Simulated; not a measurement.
# C on Sr(110): change of the work function, part 2 of 6

Aim: the work function of Sr(110) at several coverages of C (hollow site), and the dipole that each adsorbate carries.

Plane-wave DFT, PBE, built-in PAW.

So far, work function, upper face (eV): step 2 (the clean slab) 2.60.

In doubt: Bader basins on short bonds can need a finer grid, which would bear on Bader charges.

## 3. Adsorbate added, k-mesh 2×3×1, coverage 0.111 ML

System of this step: Sr45C (C/Sr(110)). The cell holds 46 atoms: 45 Sr and 1 C. Its edges and angles: a = 18.240 Å, b = 12.898 Å, c = 26.938 Å, α = 90.0°, β = 90.0°, γ = 90.0°. Vacuum lies along c.

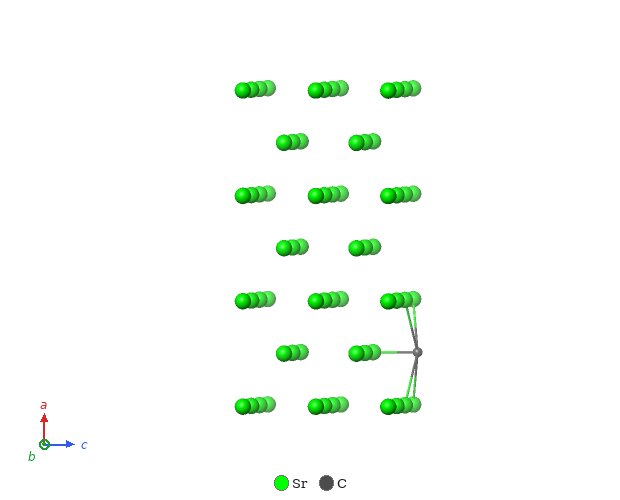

The cell of this step (strontium green, carbon dark grey). Bonds to atoms that aren't drawn are left out. Some periodic images of atoms are drawn too.

The clean slab as it ended is repeated in the plane and the adsorbate is set on one face; the cell's size fixes the coverage, and the k-mesh shrinks with it to keep the sampling density about even. Adsorbate and upper layers relax, since the dipole depends on the height.

Input file input.yaml:

```yaml
crystal:
  lattice:
    - [18.24, 0.0, 0.0]
    - [0.0, 12.8976276888, 0.0]
    - [0.0, 0.0, 26.9382308581]
  atoms:
    - { symbol: Sr, position: [0.0, 0.0, 0.3340976639] }
    - { symbol: Sr, position: [0.1666666667, 0.1666666667, 0.4138952061] }
    - { symbol: Sr, position: [0.0, 0.0, 0.4914158287] }
    - { symbol: Sr, position: [0.1666666667, 0.1666666667, 0.5699964779] }
    - { symbol: Sr, position: [0.0, 0.0, 0.6473413547] }
    - { symbol: Sr, position: [0.0, 0.3333333333, 0.3340976639] }
    - { symbol: Sr, position: [0.1666666667, 0.5, 0.4138952061] }
    - { symbol: Sr, position: [0.0, 0.3333333333, 0.4914158287] }
    - { symbol: Sr, position: [0.1666666667, 0.5, 0.5699964779] }
    - { symbol: Sr, position: [0.0, 0.3333333333, 0.6473413547] }
    - { symbol: Sr, position: [0.0, 0.6666666667, 0.3340976639] }
    - { symbol: Sr, position: [0.1666666667, 0.8333333333, 0.4138952061] }
    - { symbol: Sr, position: [0.0, 0.6666666667, 0.4914158287] }
    - { symbol: Sr, position: [0.1666666667, 0.8333333333, 0.5699964779] }
    - { symbol: Sr, position: [0.0, 0.6666666667, 0.6473413547] }
    - { symbol: Sr, position: [0.3333333333, 0.0, 0.3340976639] }
    - { symbol: Sr, position: [0.5, 0.1666666667, 0.4138952061] }
    - { symbol: Sr, position: [0.3333333333, 0.0, 0.4914158287] }
    - { symbol: Sr, position: [0.5, 0.1666666667, 0.5699964779] }
    - { symbol: Sr, position: [0.3333333333, 0.0, 0.6473413547] }
    - { symbol: Sr, position: [0.3333333333, 0.3333333333, 0.3340976639] }
    - { symbol: Sr, position: [0.5, 0.5, 0.4138952061] }
    - { symbol: Sr, position: [0.3333333333, 0.3333333333, 0.4914158287] }
    - { symbol: Sr, position: [0.5, 0.5, 0.5699964779] }
    - { symbol: Sr, position: [0.3333333333, 0.3333333333, 0.6473413547] }
    - { symbol: Sr, position: [0.3333333333, 0.6666666667, 0.3340976639] }
    - { symbol: Sr, position: [0.5, 0.8333333333, 0.4138952061] }
    - { symbol: Sr, position: [0.3333333333, 0.6666666667, 0.4914158287] }
    - { symbol: Sr, position: [0.5, 0.8333333333, 0.5699964779] }
    - { symbol: Sr, position: [0.3333333333, 0.6666666667, 0.6473413547] }
    - { symbol: Sr, position: [0.6666666667, 0.0, 0.3340976639] }
    - { symbol: Sr, position: [0.8333333333, 0.1666666667, 0.4138952061] }
    - { symbol: Sr, position: [0.6666666667, 0.0, 0.4914158287] }
    - { symbol: Sr, position: [0.8333333333, 0.1666666667, 0.5699964779] }
    - { symbol: Sr, position: [0.6666666667, 0.0, 0.6473413547] }
    - { symbol: Sr, position: [0.6666666667, 0.3333333333, 0.3340976639] }
    - { symbol: Sr, position: [0.8333333333, 0.5, 0.4138952061] }
    - { symbol: Sr, position: [0.6666666667, 0.3333333333, 0.4914158287] }
    - { symbol: Sr, position: [0.8333333333, 0.5, 0.5699964779] }
    - { symbol: Sr, position: [0.6666666667, 0.3333333333, 0.6473413547] }
    - { symbol: Sr, position: [0.6666666667, 0.6666666667, 0.3340976639] }
    - { symbol: Sr, position: [0.8333333333, 0.8333333333, 0.4138952061] }
    - { symbol: Sr, position: [0.6666666667, 0.6666666667, 0.4914158287] }
    - { symbol: Sr, position: [0.8333333333, 0.8333333333, 0.5699964779] }
    - { symbol: Sr, position: [0.6666666667, 0.6666666667, 0.6473413547] }
    - { symbol: C, position: [0.1666666667, 0.1666666667, 0.6659023361] }
kpoints:
  mp_grid: { grid: [2, 3, 1] }
hamiltonian:
  xc: pbe
scf:
  occupations: { method: fermi_dirac, width: 0.1 }
  convergence: { dr2_threshold: 1.0e-08 }
efield:
  axis: 3
  dipole_correction: true
  ramp_position: 0.97
  ramp_width: 0.06
relax:
  f_tol: 0.02
  max_steps: 60
  constraints:
    - { sites: [0, 1, 5, 6, 10, 11, 15, 16, 20, 21, 25, 26, 30, 31, 35, 36, 40, 41] }
output:
  bader: true
  write_potential: true
  write_density: true
  volumetric_format: npy
```

Run with:

```console
dft run input.yaml --threads 4 --pin off --max-ram 12288MiB --backend cpu --events-out ev --progress --plain --runs-dir out
```

Numbers of over 12 decimals in the logs are rounded to 6 here.

Log:

```text
[...]
Crystal: 46 atoms, lattice volume = 6337.292 Å³
Basis set: ecut = 420 eV, 123981 PW (Γ), exchange–correlation on 250×180×384 points (8 copies of the dense FFT grid, shifted against one another)
Bands: 273, of which v1, the nominal top of the filled ones, is band 227 counted from 1 (226 counted from 0)
Symmetry: 4 space group operations
[...]
k-points: 4 of 6
[...]
SCF iter   1: F=—  HF=-159726.094979 eV  |F-HF|=—  |Δ(HF+E_count)|=         —  Δρ=2.51e-3  dr2=8.43e0  ethr=1.77e-3  p=-0.300 e·Å  D=-8.56e-3 V/Å  ΔV_dip=0.23 eV  dr2_dipole=2.10e-1  V_vac-E_F(+/−)=2.49/2.26 eV  ⟨swp⟩=21.8  Hψ=8192  notcnv=0
[...]
SCF iter  11: F=-159725.644134 eV  HF=-159725.644134 eV  |F-HF|=6.11e-10  |Δ(HF+E_count)|=   2.53e-9  Δρ=1.09e-7  dr2=1.48e-9  ethr=2.20e-12  p=-0.134 e·Å  D=-3.81e-3 V/Å  ΔV_dip=0.10 eV  dr2_dipole=6.05e-11  V_vac-E_F(+/−)=2.71/2.60 eV  ⟨swp⟩=15.5  Hψ=10962  notcnv=0
SCF 1 converged in 11 iterations: F = -159725.644134 eV  dr2 = 1.48e-9
[...]
relax step   1: F+E_penalty+E_count = -159725.64413438 eV  Δ(F+E_penalty+E_count) = +0.000e0 eV  max|allowed force component| = 8.880e-1 eV/Å  Δτ_max = 0.0000 Å  (11 SCF iters, accepted)
[...]
SCF iter   1: F=—  HF=-159726.252395 eV  |F-HF|=—  |Δ(HF+E_count)|=         —  Δρ=3.58e-3  dr2=3.68e0  ethr=6.45e-4  p=-0.134 e·Å  D=-3.81e-3 V/Å  ΔV_dip=0.10 eV  dr2_dipole=7.37e-2  V_vac-E_F(+/−)=2.71/2.61 eV  ⟨swp⟩=1.0  Hψ=4959  notcnv=0
[...]
eigensolver tolerance schedule calibrated: the retry pair's looser diagonalisation under-reported the residual by θ = 0.21 (0.30/decade); ethr = c·dr2/N_el runs at the constant in force after the calibration composes with the one it found (an armed cap, an earlier calibration), c = 1.1e-2
[...]
SCF iter   2: F=—  HF=-159726.058600 eV  |F-HF|=—  |Δ(HF+E_count)|=   1.94e-1  Δρ=1.21e-3  dr2=3.53e-1  ethr=8.96e-5  p=-0.104 e·Å  D=-2.97e-3 V/Å  ΔV_dip=0.08 eV  dr2_dipole=2.37e-2  V_vac-E_F(+/−)=2.68/2.60 eV  ⟨swp⟩=3.0  Hψ=2054  notcnv=0
[...]
SCF iter  10: F=-159726.086078 eV  HF=-159726.086078 eV  |F-HF|=4.66e-10  |Δ(HF+E_count)|=   1.30e-8  Δρ=1.23e-7  dr2=2.55e-9  ethr=1.00e-12  p=-0.088 e·Å  D=-2.50e-3 V/Å  ΔV_dip=0.07 eV  dr2_dipole=6.76e-12  V_vac-E_F(+/−)=2.67/2.60 eV  ⟨swp⟩=16.0  Hψ=12401  notcnv=0
SCF 2 converged in 10 iterations: F = -159726.086078 eV  dr2 = 2.55e-9
relax step   2: F+E_penalty+E_count = -159726.08607764 eV  Δ(F+E_penalty+E_count) = -4.419e-1 eV  max|allowed force component| = 4.959e-1 eV/Å  Δτ_max = 0.1948 Å  (10 SCF iters, accepted)
[...]
SCF iter   9: F=-159726.554453 eV  HF=-159726.554453 eV  |F-HF|=8.15e-10  |Δ(HF+E_count)|=   7.75e-8  Δρ=1.77e-7  dr2=5.71e-9  ethr=1.76e-12  p=-0.067 e·Å  D=-1.92e-3 V/Å  ΔV_dip=0.05 eV  dr2_dipole=5.16e-10  V_vac-E_F(+/−)=2.65/2.60 eV  ⟨swp⟩=16.8  Hψ=12137  notcnv=0
SCF 3 converged in 9 iterations: F = -159726.554453 eV  dr2 = 5.71e-9
relax step   3: F+E_penalty+E_count = -159726.55445279 eV  Δ(F+E_penalty+E_count) = -4.684e-1 eV  max|allowed force component| = 5.199e-1 eV/Å  Δτ_max = 0.1901 Å  (9 SCF iters, accepted)
[... from here on, the SCF cycles and remarks between the steps are left out ...]
relax step   4: F+E_penalty+E_count = -159727.04849246 eV  Δ(F+E_penalty+E_count) = -4.940e-1 eV  max|allowed force component| = 5.469e-1 eV/Å  Δτ_max = 0.1949 Å  (10 SCF iters, accepted)
relax step   5: F+E_penalty+E_count = -159727.56199524 eV  Δ(F+E_penalty+E_count) = -5.135e-1 eV  max|allowed force component| = 5.339e-1 eV/Å  Δτ_max = 0.2000 Å  (10 SCF iters, accepted)
relax step   6: F+E_penalty+E_count = -159728.01994185 eV  Δ(F+E_penalty+E_count) = -4.579e-1 eV  max|allowed force component| = 4.454e-1 eV/Å  Δτ_max = 0.1958 Å  (10 SCF iters, accepted)
relax step   7: F+E_penalty+E_count = -159728.30641023 eV  Δ(F+E_penalty+E_count) = -2.865e-1 eV  max|allowed force component| = 2.468e-1 eV/Å  Δτ_max = 0.1950 Å  (10 SCF iters, accepted)
relax step   8: F+E_penalty+E_count = -159728.35701136 eV  Δ(F+E_penalty+E_count) = -5.060e-2 eV  max|allowed force component| = 3.791e-1 eV/Å  Δτ_max = 0.1913 Å  (9 SCF iters, accepted)
relax step   9: F+E_penalty+E_count = -159728.42113870 eV  Δ(F+E_penalty+E_count) = -6.413e-2 eV  max|allowed force component| = 1.003e-1 eV/Å  Δτ_max = 0.2000 Å  (9 SCF iters, accepted)
relax step  10: F+E_penalty+E_count = -159728.42621039 eV  Δ(F+E_penalty+E_count) = -5.072e-3 eV  max|allowed force component| = 1.248e-2 eV/Å  Δτ_max = 0.0595 Å  (9 SCF iters, accepted)
SCF iter   1: F=—  HF=-159728.427827 eV  |F-HF|=—  |Δ(HF+E_count)|=         —  Δρ=1.17e-4  dr2=9.81e-3  ethr=1.41e-5  p=0.038 e·Å  D=1.08e-3 V/Å  ΔV_dip=-0.03 eV  dr2_dipole=3.05e-4  V_vac-E_F(+/−)=2.57/2.60 eV  ⟨swp⟩=14.2  Hψ=3868  notcnv=0
[...]
SCF iter   7: F=-159728.426808 eV  HF=-159728.426808 eV  |F-HF|=5.53e-10  |Δ(HF+E_count)|=   2.30e-9  Δρ=2.12e-7  dr2=7.47e-9  ethr=2.20e-12  p=0.037 e·Å  D=1.07e-3 V/Å  ΔV_dip=-0.03 eV  dr2_dipole=9.49e-11  V_vac-E_F(+/−)=2.57/2.60 eV  ⟨swp⟩=10.5  Hψ=10931  notcnv=0
SCF 11 converged in 7 iterations: F = -159728.426808 eV  dr2 = 7.47e-9
relax step  11: F+E_penalty+E_count = -159728.42680781 eV  Δ(F+E_penalty+E_count) = -5.974e-4 eV  max|allowed force component| = 5.882e-3 eV/Å  Δτ_max = 0.0330 Å  (7 SCF iters, accepted)
NSCF: frozen V_eff on 4 k-points
[...]
SCF converged after 7 iterations
Free energy (F): -159728.426808 eV
[...]
Internal energy: -159726.250048 eV  (E = F + TS)
E sigma→0 (E₀):  -159727.338428 eV
Entropy (-TS):   -2.176760 eV (-47.321 meV/atom)
Fermi energy:    0.491654 eV
Dipole field:    D = 0.001069 V/Å  (p = 0.037437 e·Å, saw-weighted, corrected)
Work function:   Φ+ = 2.5709 eV   Φ− = 2.5996 eV
[...]
--- Forces (eV/Å), atoms counted from 1 ---
  atom   1  Sr    -0.00690936    -0.00163398     0.03320921
  atom   2  Sr    -0.00000000     0.00000000    -0.24507129
  atom   3  Sr     0.00063530    -0.00076035     0.00080884
  atom   4  Sr    -0.00000000     0.00000000    -0.00446046
  atom   5  Sr     0.00197848     0.00588200     0.00092647
  atom   6  Sr    -0.00690936     0.00163398     0.03320921
  atom   7  Sr    -0.00000000    -0.00761120    -0.17793634
  atom   8  Sr     0.00063530     0.00076035     0.00080884
  atom   9  Sr    -0.00000000    -0.00105700    -0.00172010
  atom  10  Sr     0.00197848    -0.00588200     0.00092647
  atom  11  Sr    -0.00510134     0.00000000     0.03224794
  atom  12  Sr    -0.00000000     0.00761120    -0.17793634
  atom  13  Sr    -0.00090225     0.00000000    -0.00091843
  atom  14  Sr    -0.00000000     0.00105700    -0.00172010
  atom  15  Sr     0.00017257     0.00000000     0.00051500
  atom  16  Sr     0.00690936    -0.00163398     0.03320921
  atom  17  Sr     0.03168080     0.00000000     0.04027275
  atom  18  Sr    -0.00063530    -0.00076035     0.00080884
  atom  19  Sr    -0.00036200     0.00000000     0.00059677
  atom  20  Sr    -0.00197848     0.00588200     0.00092647
  atom  21  Sr     0.00690936     0.00163398     0.03320921
  atom  22  Sr     0.04743384    -0.00264141     0.02627926
  atom  23  Sr    -0.00063530     0.00076035     0.00080884
  atom  24  Sr    -0.00082945    -0.00049498     0.00042966
  atom  25  Sr    -0.00197848    -0.00588200     0.00092647
  atom  26  Sr     0.00510134     0.00000000     0.03224794
  atom  27  Sr     0.04743384     0.00264141     0.02627926
  atom  28  Sr     0.00090225     0.00000000    -0.00091843
  atom  29  Sr    -0.00082945     0.00049498     0.00042966
  atom  30  Sr    -0.00017257     0.00000000     0.00051500
  atom  31  Sr     0.00000000     0.00057574     0.07476613
  atom  32  Sr    -0.03168080     0.00000000     0.04027275
  atom  33  Sr    -0.00000000     0.00026884    -0.00088079
  atom  34  Sr     0.00036200     0.00000000     0.00059677
  atom  35  Sr    -0.00000000    -0.00051630    -0.00029049
  atom  36  Sr     0.00000000    -0.00057574     0.07476613
  atom  37  Sr    -0.04743384    -0.00264141     0.02627926
  atom  38  Sr    -0.00000000    -0.00026884    -0.00088079
  atom  39  Sr     0.00082945    -0.00049498     0.00042966
  atom  40  Sr    -0.00000000     0.00051630    -0.00029049
  atom  41  Sr     0.00000000     0.00000000     0.07064538
  atom  42  Sr    -0.04743384     0.00264141     0.02627926
  atom  43  Sr     0.00000000     0.00000000     0.00007337
  atom  44  Sr     0.00082945     0.00049498     0.00042966
  atom  45  Sr     0.00000000     0.00000000     0.00052578
  atom  46  C     -0.00000000     0.00000000    -0.00158785
  max |Σ_I F_I| component: 4.36e-5 eV/Å
--- Band table (eV) ---
  k-point 0: bands = [... 223 lower, 0.4098, 0.4249, 0.4252, 0.4333, 0.5211, 0.5512, 0.5598, 0.6307, ... 42 higher]
  k-point 1: bands = [... 223 lower, 0.3868, 0.4704, 0.4846, 0.4989, 0.5003, 0.5365, 0.5846, 0.6284, ... 42 higher]
  k-point 2: bands = [... 223 lower, 0.4995, 0.5074, 0.5104, 0.5269, 0.5396, 0.5483, 0.5535, 0.5830, ... 42 higher]
  k-point 3: bands = [... 223 lower, 0.3617, 0.4296, 0.4506, 0.4663, 0.5510, 0.5740, 0.5800, 0.5814, ... 42 higher]
--- Relaxed structure (11 steps of the walk, 11 accepted, 0 SCFs on fresh bases) ---
  F+E_penalty+E_count = -159728.42680781 eV   max|allowed force component| = 5.882e-3 eV/Å
  atoms:
    - { symbol: Sr, position: [1.666665959832375e-11, 1.666665959832375e-11, 0.334098] }
    - { symbol: Sr, position: [0.166667, 0.166667, 0.413895] }
    - { symbol: Sr, position: [-0.00203259, -0.00138478, 0.490470] }
    - { symbol: Sr, position: [0.166667, 0.166667, 0.557897] }
    - { symbol: Sr, position: [0.061912, 0.024423, 0.658142] }
    - { symbol: Sr, position: [1.666665959832375e-11, 0.333333, 0.334098] }
    - { symbol: Sr, position: [0.166667, 0.500000, 0.413895] }
    - { symbol: Sr, position: [-0.00203259, 0.334718, 0.490470] }
    - { symbol: Sr, position: [0.166667, 0.504337, 0.560155] }
    - { symbol: Sr, position: [0.061912, 0.308910, 0.658142] }
    - { symbol: Sr, position: [1.666665959832375e-11, 0.666667, 0.334098] }
    - { symbol: Sr, position: [0.166667, 0.833333, 0.413895] }
    - { symbol: Sr, position: [-0.00212255, 0.666667, 0.490116] }
    - { symbol: Sr, position: [0.166667, 0.828996, 0.560155] }
    - { symbol: Sr, position: [0.032218, 0.666667, 0.651512] }
    - { symbol: Sr, position: [0.333333, 1.666665959832375e-11, 0.334098] }
    - { symbol: Sr, position: [0.500000, 0.166667, 0.413895] }
    - { symbol: Sr, position: [0.335366, -0.00138478, 0.490470] }
    - { symbol: Sr, position: [0.488702, 0.166667, 0.577175] }
    - { symbol: Sr, position: [0.271421, 0.024423, 0.658142] }
    - { symbol: Sr, position: [0.333333, 0.333333, 0.334098] }
    - { symbol: Sr, position: [0.500000, 0.500000, 0.413895] }
    - { symbol: Sr, position: [0.335366, 0.334718, 0.490470] }
    - { symbol: Sr, position: [0.490408, 0.499856, 0.576375] }
    - { symbol: Sr, position: [0.271421, 0.308910, 0.658142] }
    - { symbol: Sr, position: [0.333333, 0.666667, 0.334098] }
    - { symbol: Sr, position: [0.500000, 0.833333, 0.413895] }
    - { symbol: Sr, position: [0.335456, 0.666667, 0.490116] }
    - { symbol: Sr, position: [0.490408, 0.833478, 0.576375] }
    - { symbol: Sr, position: [0.301115, 0.666667, 0.651512] }
    - { symbol: Sr, position: [0.666667, 1.666665959832375e-11, 0.334098] }
    - { symbol: Sr, position: [0.833333, 0.166667, 0.413895] }
    - { symbol: Sr, position: [0.666667, 0.000235333, 0.494965] }
    - { symbol: Sr, position: [0.844631, 0.166667, 0.577175] }
    - { symbol: Sr, position: [0.666667, 0.000290471, 0.647055] }
    - { symbol: Sr, position: [0.666667, 0.333333, 0.334098] }
    - { symbol: Sr, position: [0.833333, 0.500000, 0.413895] }
    - { symbol: Sr, position: [0.666667, 0.333098, 0.494965] }
    - { symbol: Sr, position: [0.842926, 0.499856, 0.576375] }
    - { symbol: Sr, position: [0.666667, 0.333043, 0.647055] }
    - { symbol: Sr, position: [0.666667, 0.666667, 0.334098] }
    - { symbol: Sr, position: [0.833333, 0.833333, 0.413895] }
    - { symbol: Sr, position: [0.666667, 0.666667, 0.494704] }
    - { symbol: Sr, position: [0.842926, 0.833478, 0.576375] }
    - { symbol: Sr, position: [0.666667, 0.666667, 0.647284] }
    - { symbol: C, position: [0.166667, 0.166667, 0.651573] }
--- Bader charges: 46 sites ---
  site symbol  charge [e]  shift [e]
     0     Sr     -0.2020     0.0000
     1     Sr      0.0965     0.0000
     2     Sr      0.0492     0.0000
     3     Sr      0.6314     0.0001
     4     Sr      0.5578     0.0000
     5     Sr     -0.2020     0.0000
     6     Sr      0.1293     0.0000
     7     Sr      0.0492     0.0000
     8     Sr     -0.1300     0.0000
     9     Sr      0.5578     0.0000
    10     Sr     -0.1955     0.0000
    11     Sr      0.1293     0.0000
    12     Sr      0.1648     0.0000
    13     Sr     -0.1300     0.0000
    14     Sr     -0.2261     0.0000
    15     Sr     -0.2020     0.0000
    16     Sr      0.1526     0.0000
    17     Sr      0.0492     0.0000
    18     Sr      0.0676     0.0000
    19     Sr      0.5578     0.0000
    20     Sr     -0.2020     0.0000
    21     Sr      0.1235     0.0000
    22     Sr      0.0492     0.0000
    23     Sr      0.0868     0.0000
    24     Sr      0.5579     0.0000
    25     Sr     -0.1955     0.0000
    26     Sr      0.1235     0.0000
    27     Sr      0.1648     0.0000
    28     Sr      0.0868     0.0000
    29     Sr     -0.2261     0.0000
    30     Sr     -0.1936     0.0000
    31     Sr      0.1527     0.0000
    32     Sr      0.2148     0.0000
    33     Sr      0.0676     0.0000
    34     Sr     -0.2852     0.0000
    35     Sr     -0.1936     0.0000
    36     Sr      0.1234     0.0000
    37     Sr      0.2149     0.0000
    38     Sr      0.0869     0.0000
    39     Sr     -0.2852     0.0000
    40     Sr     -0.1993     0.0000
    41     Sr      0.1235     0.0000
    42     Sr      0.2029     0.0000
    43     Sr      0.0869     0.0000
    44     Sr     -0.2506     0.0000
    45      C     -2.3404     0.0001
  estimated error of the sums over rays = 5.7e-4 e
```

Run time: 71 min. Hardware: 4 threads of Arm Neoverse V1, shared host; peak memory 9.9 GiB.

Step by step:

```
step  energy less that of the first step (eV)  largest force component (eV/Å)
   1                                   0.0000                          0.8880
   2                                  -0.4419                          0.4959
   3                                  -0.9103                          0.5199
   4                                  -1.4044                          0.5469
   5                                  -1.9179                          0.5339
   6                                  -2.3758                          0.4454
   7                                  -2.6623                          0.2468
   8                                  -2.7129                          0.3791
   9                                  -2.7770                          0.1003
  10                                  -2.7821                          0.0125
  11                                  -2.7827                          0.0059
```

Forces are held to the 4 operations that the run works with; a distortion that breaks them can't arise in this run.

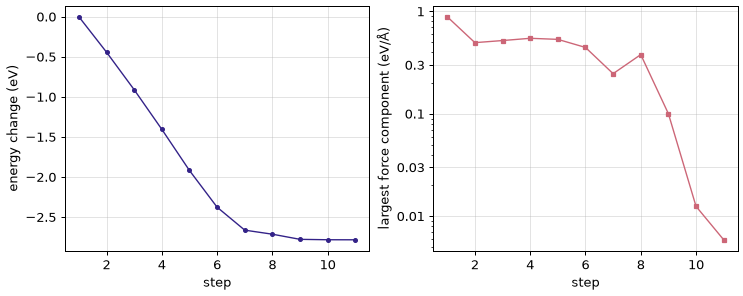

Energy and largest force along the relaxation.

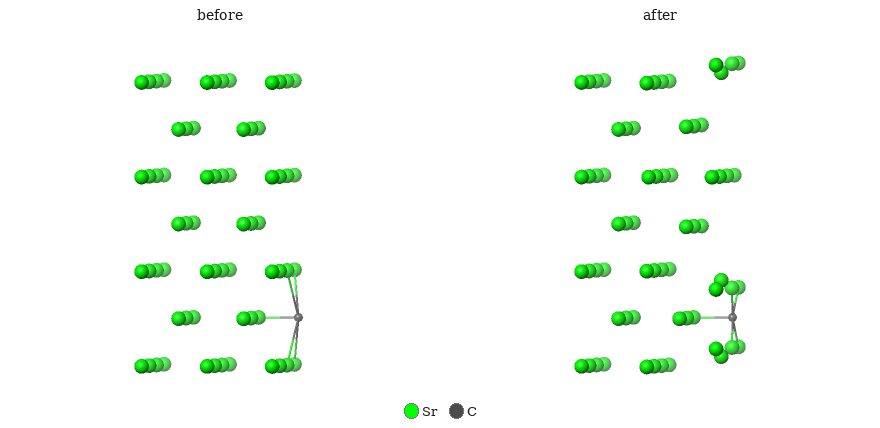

Before and after, at one scale. Bonds to atoms that aren't drawn are left out.

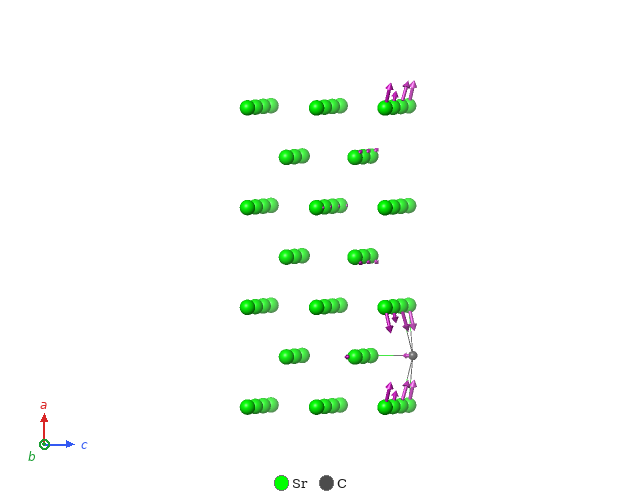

Displacements in the relaxation, scaled; the longest in the cell stands for 1.21 Å. Bonds to atoms that aren't drawn are left out. Some periodic images of atoms are drawn too.

The atoms that moved most (Å):

```
atom      dx      dy      dz  length
Sr10   1.129  -0.315   0.291   1.208
 Sr5   1.129   0.315   0.291   1.208
Sr25  -1.129  -0.315   0.291   1.208
Sr20  -1.129   0.315   0.291   1.208
Sr30  -0.588   0.000   0.112   0.598
Sr15   0.588   0.000   0.112   0.598
 C46   0.000   0.000  -0.386   0.386
 Sr4   0.000   0.000  -0.326   0.326
```

This step gave:

- energy at zero smearing: -159727.3384 eV
- work function, upper face: 2.571 eV
- work function, lower face: 2.600 eV
- dipole along the normal: 0.03744 e·Å
- step between the vacuum levels: -0.02879 eV

(Continued in part 3 of 6.)

[Logs are printed without paths, hosts, clocks, repeated set-up lines and the standing remarks that a program may print on its own settings, such as how far it seeks lower states.]

[Hosts, paths, dates, database ids (printed as entryN), source tags and the programs' standing remarks are cut or masked in the printed files.]

[Maps of the electrostatic potential energy from the program leave out the sawtooth potential of an applied field or a dipole correction, so their vacuum need not be flat; planar profiles and work functions include it.]
